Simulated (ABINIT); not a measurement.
# Phonons q calculation of SbC (part 1 of 2)

The run: phonons q calculation of SbC (Fm-3m, 2 atoms in the cell). Method and program: Kohn-Sham DFT of a periodic cell, PBE with D3, unnamed-code PAW PBE default generated set, frozen core, no spin polarisation (ABINIT 10.8.3).

The structure was built on a prototype by a generator; it need not be a known phase.

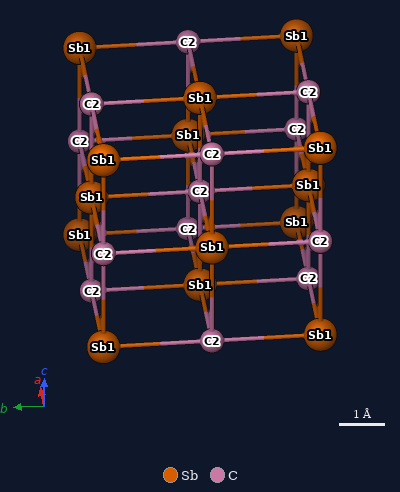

The input geometry (ball-and-stick view of the cell 4 times as large as that of the calculation, set on its symmetry axes, seen at an oblique angle; atoms are numbered from 1 in the order of the input). An atom can appear more than once, as a periodic image.

**The input**
```
# Datasets
ndtset 2

# Pseudopotentials
pp_dirpath "./"
pseudos "Sb.GGA_PBE-dft.xml, C.GGA_PBE-dft.xml"

# Structure
acell 3*1.0
rprim
     0.0000000000     4.5954776205     4.5954776205
     4.5954776205     0.0000000000     4.5954776205
     4.5954776205     4.5954776205     0.0000000000
ntypat 2
znucl 51 6
natom 2
typat 1 2
chkprim 0
chksymtnons 0
tolsym 1.0e-6
xred
            0.0            0.0            0.0
            1/2            1/2            1/2

# Plane-wave basis
ecut 419.055348 eV
pawecutdg 30.8
pawxcdev 0
ecutsm 0.5

# k points
ngkpt 4 4 4
nshiftk 4
shiftk
     0.5000000000     0.5000000000     0.5000000000
     0.5000000000     0.0000000000     0.0000000000
     0.0000000000     0.5000000000     0.0000000000
     0.0000000000     0.0000000000     0.5000000000

# Exchange and correlation
ixc 11
vdw_xc 6

# Bands and occupations
nband 18
occopt 3
tsmear 0.05 eV

# SCF cycle
nstep 80

# Output
prteig 0
prtebands 0
prtwf 0
prtden 0
prtpot 0

# Dataset 1: ground state
kptopt1 1
tolvrs1 1.0e-11
prtwf1 1
tolwfr1 1.0e-14
nbdbuf1 4
nline1 6

# Dataset 2: atomic displacements at q = 0.5 0.25 0.75
rfphon2 1
rfatpol2 1 2
rfdir2 1 1 1
getwfk2 1
kptopt2 3
nqpt2 1
qpt2 1/2 1/4 3/4
tolvrs2 1.0e-8
```

Hardware: 1 thread of AMD EPYC (Zen 5), 32 GiB of memory available, shared host.

Command:
```bash
abinit run.abi > log 2>&1
```

**The program's output**
```
.Version 10.8.3 of ABINIT
 DATASET    1 : space group Fm -3 m (#225); Bravais cF (face-center cubic)
================================================================================
 Values of the parameters that define the memory need for DATASET  1.
     intxc =       0    ionmov =       0      iscf =      17    lmnmax =      32
     lnmax =       8     mgfft =      24  mpssoang =       4    mqgrid =    3001
     natom =       2  nloc_mem =       2    nspden =       1   nspinor =       1
    nsppol =       1      nsym =      48    n1xccc =       1    ntypat =       2
    occopt =       3   xclevel =       2
       mpw =         565          nfft =       13824          nkpt =          10
 PAW method is used; the additional fine FFT grid is defined by:
   mgfftf=        36    nfftf =     46656
================================================================================
================================================================================

 DATASET    2 : space group Fm -3 m (#225); Bravais cF (face-center cubic)
================================================================================
 Values of the parameters that define the memory need for DATASET  2 (RF).
     intxc =       0      iscf =       7    lmnmax =      32     lnmax =       8
     mgfft =      27  mpssoang =       4    mqgrid =    3001     natom =       2
  nloc_mem =       2    nspden =       1   nspinor =       1    nsppol =       1
      nsym =      48    n1xccc =       1    ntypat =       2    occopt =       3
   xclevel =       2
      nfft =       19683          nkpt =         256
================================================================================
================================================================================

--------------------------------------------------------------------------------
------------- Echo of variables that govern the present computation ------------
--------------------------------------------------------------------------------
 -outvars: echo values of preprocessed input variables --------
            acell      1.0000000000E+00  1.0000000000E+00  1.0000000000E+00 Bohr
              amu      1.21753000E+02  1.20110000E+01
          chkprim           0
      chksymtnons           0
             ecut      1.54000000E+01 Hartree
           ecutsm      5.00000000E-01 Hartree
           getwfk1          0
           getwfk2          1
             iscf1         17
             iscf2          7
              ixc          11
           jdtset        1    2
                       outvar_i_n : Printing only first  50 k-points.
           kptopt1          1
           kptopt2          3
         kptrlatt        4   -4    4     -4    4    4     -4   -4    4
          kptrlen      3.67638210E+01
            natom           2
            nband1         18
            nband2         18
           nbdbuf1          4
           nbdbuf2          2
           ndtset           2
            ngfft1         24      24      24
            ngfft2         27      27      27
          ngfftdg          36      36      36
             nkpt1         10
             nkpt2        256
            nline1          6
            nline2          4
             nqpt1          0
             nqpt2          1
            nstep          80
             nsym          48
           ntypat           2
                       prtocc : prtvol=0, do not print more k-points.
           occopt           3
        optdriver1          0
        optdriver2          1
        pawecutdg      3.08000000E+01 Hartree
         pawxcdev           0
           prtden           0
        prtebands           0
           prteig           0
            prtwf1          1
            prtwf2          0
              qpt1     0.00000000E+00  0.00000000E+00  0.00000000E+00
              qpt2     5.00000000E-01  2.50000000E-01  7.50000000E-01
           rfphon1          0
           rfphon2          1
            rprim      0.0000000000E+00  4.5954776205E+00  4.5954776205E+00
                       4.5954776205E+00  0.0000000000E+00  4.5954776205E+00
                       4.5954776205E+00  4.5954776205E+00  0.0000000000E+00
           shiftk      5.00000000E-01  5.00000000E-01  5.00000000E-01
          spgroup         225
           tolsym      1.00000000E-06
           tolvrs1     1.00000000E-11
           tolvrs2     1.00000000E-08
           tolwfr1     1.00000000E-14
           tolwfr2     0.00000000E+00
           tsmear      1.83746611E-03 Hartree
            typat      1  2
           useylm           1
           vdw_xc           6
                       outvars : Printing only first  50 k-points.
           xangst      0.0000000000E+00  0.0000000000E+00  0.0000000000E+00
                       2.4318220283E+00  2.4318220283E+00  2.4318220283E+00
            xcart      0.0000000000E+00  0.0000000000E+00  0.0000000000E+00
                       4.5954776205E+00  4.5954776205E+00  4.5954776205E+00
             xred      0.0000000000E+00  0.0000000000E+00  0.0000000000E+00
                       5.0000000000E-01  5.0000000000E-01  5.0000000000E-01
            znucl       51.00000    6.00000

================================================================================

 chkinp: Checking input parameters for consistency, jdtset=   1.

 chkinp: Checking input parameters for consistency, jdtset=   2.

================================================================================
== DATASET  1 ==================================================================

--- !DatasetInfo
iteration_state: {dtset: 1, }
dimensions: {natom: 2, nkpt: 10, mband: 18, nsppol: 1, nspinor: 1, nspden: 1, mpw: 565, }
cutoff_energies: {ecut:  15.4, pawecutdg:  30.8, }
electrons: {nelect:   1.90000000E+01, charge:   0.00000000E+00, occopt:   3.00000000E+00, tsmear:   1.83746611E-03, }
meta: {optdriver: 0, ionmov: 0, optcell: 0, iscf: 17, paral_kgb: 0, }
...

 Exchange-correlation functional for the present dataset will be:
  GGA: Perdew-Burke-Ernzerhof functional - ixc=11
  J.P.Perdew, K.Burke, M.Ernzerhof, PRL 77, 3865 (1996)

 Real(R)+Recip(G) space primitive vectors, cartesian coordinates (Bohr,Bohr^-1):
 R(1)=  0.0000000  4.5954776  4.5954776  G(1)= -0.1088026  0.1088026  0.1088026
 R(2)=  4.5954776  0.0000000  4.5954776  G(2)=  0.1088026 -0.1088026  0.1088026
 R(3)=  4.5954776  4.5954776  0.0000000  G(3)=  0.1088026  0.1088026 -0.1088026
 Unit cell volume ucvol=  1.9409840E+02 bohr^3
 Angles (23,13,12)=  6.00000000E+01  6.00000000E+01  6.00000000E+01 degrees

 Coarse grid specifications (used for wave-functions):

 getcut: wavevector=  0.0000  0.0000  0.0000  ngfft=  24  24  24
         ecut(hartree)=     15.400   => boxcut(ratio)=   2.09045

 Fine grid specifications (used for densities):

 getcut: wavevector=  0.0000  0.0000  0.0000  ngfft=  36  36  36
         ecut(hartree)=     30.800   => boxcut(ratio)=   2.21726

 getcut : COMMENT -
  Note that boxcut > 2.2 ; recall that boxcut=Gcut(box)/Gcut(sphere) = 2
  is sufficient for exact treatment of convolution.
  Such a large boxcut is a waste : you could raise ecut
  e.g. ecut=   37.855018 Hartrees makes boxcut=2

--- Pseudopotential description ------------------------------------------------
- pspini: atom type   1  psp file is ./Sb.GGA_PBE-dft.xml
 Pseudopotential format is: paw10
 basis_size (lnmax)=  8 (lmn_size= 32), orbitals=   0   0   1   1   2   2   3   3
 Spheres core radius: rc_sph= 2.63805767
 Shapefunction is NUMERIC type: directly read from atomic data file
 Radius for shape functions =  2.63805767
 Compensation charge density is not taken into account in XC energy/potential

- pspini: atom type   2  psp file is ./C.GGA_PBE-dft.xml
 Pseudopotential format is: paw10
 basis_size (lnmax)=  5 (lmn_size= 13), orbitals=   0   0   1   1   2
 Spheres core radius: rc_sph= 2.00310969
 Shapefunction is NUMERIC type: directly read from atomic data file
 Radius for shape functions =  2.00310969
 Compensation charge density is not taken into account in XC energy/potential

   9.38340057E+02                                ecore*ucvol(ha*bohr**3)
--------------------------------------------------------------------------------

================================================================================

--- !BeginCycle
iteration_state: {dtset: 1, }
solver: {iscf: 17, nstep: 80, nline: 6, wfoptalg: 10, }
tolerances: {tolwfr: 1.00E-14, tolvrs: 1.00E-11, }
...

     iter   Etot(hartree)      deltaE(h)  residm     nres2
 ETOT  1  -87.769443688994    -8.777E+01 3.749E+00 7.416E+00
 ETOT  2  -88.255225947221    -4.858E-01 3.233E-04 7.984E-01
 ETOT  3  -88.253448999766     1.777E-03 3.641E-04 9.900E-02
 ETOT  4  -88.253487989356    -3.899E-05 3.133E-05 2.839E-03
 ETOT  5  -88.253490048514    -2.059E-06 6.826E-06 5.115E-04
 ETOT  6  -88.253488142747     1.906E-06 4.582E-07 1.807E-05
 ETOT  7  -88.253488403158    -2.604E-07 4.028E-09 1.854E-06
 ETOT  8  -88.253488401163     1.995E-09 7.728E-10 5.436E-08
 ETOT  9  -88.253488401447    -2.838E-10 1.710E-11 5.378E-09
 ETOT 10  -88.253488401443     3.482E-12 5.603E-13 8.188E-10
 ETOT 11  -88.253488401443     3.837E-13 1.832E-13 1.213E-10
 ETOT 12  -88.253488401443    -2.132E-13 1.134E-14 6.100E-12
 ETOT 13  -88.253488401443    -1.137E-13 1.000E-14 1.396E-13

 At SCF step   13  max residual=  1.00E-14 < tolwfr=  1.00E-14 AND nres2   =  1.40E-13 < tolvrs=  1.00E-11 =>converged.

 Cartesian components of stress tensor (hartree/bohr^3)
  sigma(1 1)=  1.49382475E-05  sigma(3 2)=  0.00000000E+00
  sigma(2 2)=  1.49382475E-05  sigma(3 1)=  0.00000000E+00
  sigma(3 3)=  1.49382475E-05  sigma(2 1)=  0.00000000E+00

--- !ResultsGS
iteration_state: {dtset: 1, }
comment   : Summary of ground state results
lattice_vectors:
- [  0.0000000,   4.5954776,   4.5954776, ]
- [  4.5954776,   0.0000000,   4.5954776, ]
- [  4.5954776,   4.5954776,   0.0000000, ]
lattice_lengths: [   6.49899,    6.49899,    6.49899, ]
lattice_angles: [ 60.000,  60.000,  60.000, ] # degrees, (23, 13, 12)
lattice_volume:   1.9409840E+02
convergence: {deltae: -1.137E-13, res2:  1.396E-13, residm:  1.000E-14, diffor: null, }
etotal    :  -8.82534884E+01
entropy   :   0.00000000E+00
fermie    :   2.70931495E-01
cartesian_stress_tensor: # hartree/bohr^3
- [  1.49382475E-05,   0.00000000E+00,   0.00000000E+00, ]
- [  0.00000000E+00,   1.49382475E-05,   0.00000000E+00, ]
- [  0.00000000E+00,   0.00000000E+00,   1.49382475E-05, ]
pressure_GPa:  -4.3950E-01
xred      :
- [  0.0000E+00,   0.0000E+00,   0.0000E+00, Sb]
- [  5.0000E-01,   5.0000E-01,   5.0000E-01,  C]
cartesian_forces: # hartree/bohr
- [ -0.00000000E+00,  -0.00000000E+00,  -0.00000000E+00, ]
- [ -0.00000000E+00,  -0.00000000E+00,  -0.00000000E+00, ]
force_length_stats: {min:   0.00000000E+00, max:   0.00000000E+00, mean:   0.00000000E+00, }
...

 Integrated electronic density in atomic spheres:
 ------------------------------------------------
 Atom  Sphere_radius  Integrated_density
    1        2.63806         13.15189984
    2        2.00311          3.63823325

================================================================================

 ----iterations are completed or convergence reached----

 Mean square residual over all n,k,spin=   36.453E-16; max=  99.997E-16
 reduced coordinates (array xred) for    2 atoms
       0.000000000000      0.000000000000      0.000000000000
       0.500000000000      0.500000000000      0.500000000000
 rms dE/dt=  0.0000E+00; max dE/dt=  0.0000E+00; dE/dt below (all hartree)
    1       0.000000000000      0.000000000000      0.000000000000
    2       0.000000000000      0.000000000000      0.000000000000

 cartesian coordinates (angstrom) at end:
    1      0.00000000000000     0.00000000000000     0.00000000000000
    2      2.43182202833357     2.43182202833357     2.43182202833357

 cartesian forces (hartree/bohr) at end:
    1     -0.00000000000000    -0.00000000000000    -0.00000000000000
    2     -0.00000000000000    -0.00000000000000    -0.00000000000000
 frms,max,avg= 0.0000000E+00 0.0000000E+00   0.000E+00  0.000E+00  0.000E+00 h/b

 cartesian forces (eV/Angstrom) at end:
    1     -0.00000000000000    -0.00000000000000    -0.00000000000000
    2     -0.00000000000000    -0.00000000000000    -0.00000000000000
 frms,max,avg= 0.0000000E+00 0.0000000E+00   0.000E+00  0.000E+00  0.000E+00 e/A
 length scales=  1.000000000000  1.000000000000  1.000000000000 bohr
              =  0.529177210544  0.529177210544  0.529177210544 angstroms
 Fermi (or HOMO) energy (hartree) =   0.27093   Average Vxc (hartree)=  -0.42703
 Eigenvalues (hartree) for nkpt=  10  k points:
 kpt#   1, nband= 18, wtk=  0.09375, kpt= -0.1250 -0.2500  0.0000 (reduced coord)
  -0.82565   -0.82484   -0.82476   -0.82425   -0.82345   -0.28271    0.06069    0.17670
   0.19099    0.30573    0.37329    0.45639    0.47652    0.52476    0.66710    0.69418
   0.81534    0.81851
      occupation numbers for kpt#   1
   2.00000    2.00000    2.00000    2.00000    2.00000    2.00000    2.00000    2.00000
   2.00000    0.00000    0.00000    0.00000    0.00000    0.00000    0.00000    0.00000
   0.00000    0.00000
 prteigrs : prtvol=0 or 1, do not print more k-points.
```

Cost: the ABINIT run behind this needed 12 min of wall time on one thread of AMD EPYC 9R45 (Zen 5). The machine was shared, so the time is rough.
